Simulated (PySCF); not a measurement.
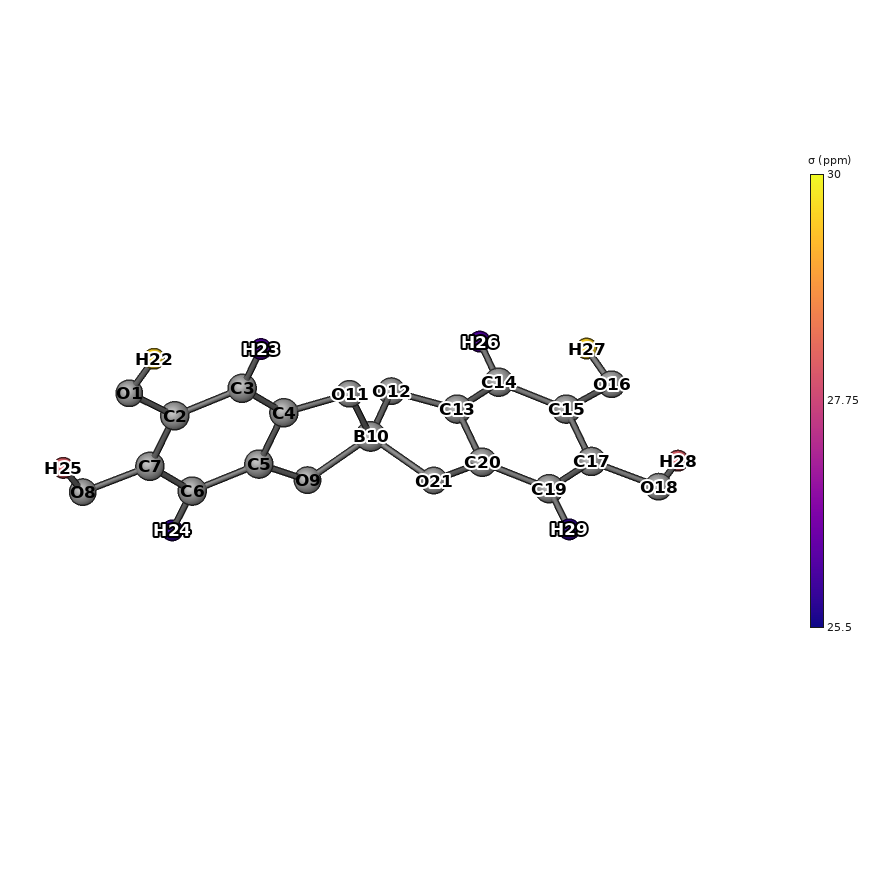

Atoms are coloured by their isotropic NMR shieldings (H only, the others grey). Charge −1, singlet. The computed structure is the end point of a GFN2-xTB optimisation. No frequency run is at hand to confirm it as a minimum. Level of theory: GIAO KT3/pcSseg-1 NMR shielding, non-relativistic, gas phase (PySCF 2.14.0).

Give the isotropic NMR shieldings of the H atoms atom by atom.

```tsv
atom	σ (ppm)
H22	29.60
H23	26.13
H24	25.80
H25	28.11
H26	26.12
H27	29.59
H28	28.11
H29	25.80
```

The geometry is semi-empirical. Around B such bond lengths and angles can be off by a tenth of an ångström or more and by several degrees, and values that hang on the shape move with them.

Run time: the KT3/pcSseg-1 NMR shielding run behind this (29 atoms in its input) took 33 s of wall time on one thread of Arm Neoverse V1, with a peak memory of 0.58 GiB. The host was shared, so the time is rough.
